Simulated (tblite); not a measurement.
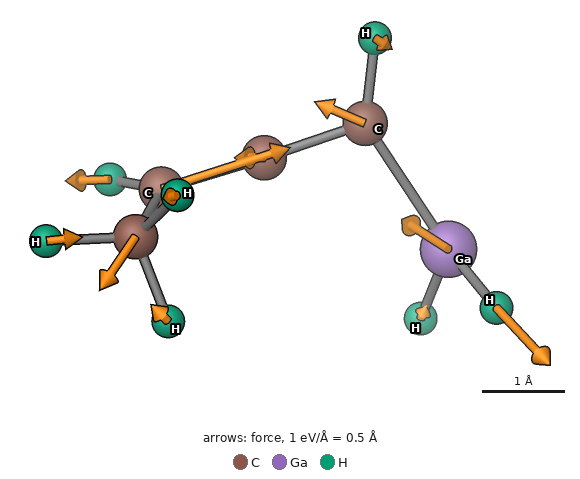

Starting geometry of C4H7Ga with the computed forces as orange arrows. The picture is a ball-and-stick view, seen at a tilt.

Computed with GFN2-xTB geometry optimisation, gas phase in tblite 0.8.0. 

What follows when this structure is relaxed?

It isn't relaxed: the largest force vector, on a C atom, is 3.39 eV/Å. The final displacements have little in common with the starting forces (cosine between the two patterns −0.07). Over 98 geometry steps the energy falls by 0.733 eV. The atom that moves furthest after the best rigid fit is an H atom (1.96 Å). Largest moves by element: H 1.96 Å, C 0.28 Å, Ga 0.19 Å. Near-neighbour distances that change, for instance: Ga–H 1.416 → 1.587 Å, C–H 1.043 → 1.083 Å, C–Ga 1.967 → 2.005 Å, Ga–H 1.614 → 1.580 Å. Among the angles between lasting bonds that change: Ga–C–H 141.7° → 120.2°, C–C–Ga 105.7° → 119.1°, C–C–H 128.1° → 116.1°. Among other motions, groups turn about C–C by about 45°.

Run time: the GFN2-xTB geometry optimisation behind this (12 atoms in its input) took 0.37 s of wall time on one thread of Intel Xeon Platinum 8488C, with a peak memory of 0.18 GiB. The host was shared with other jobs.
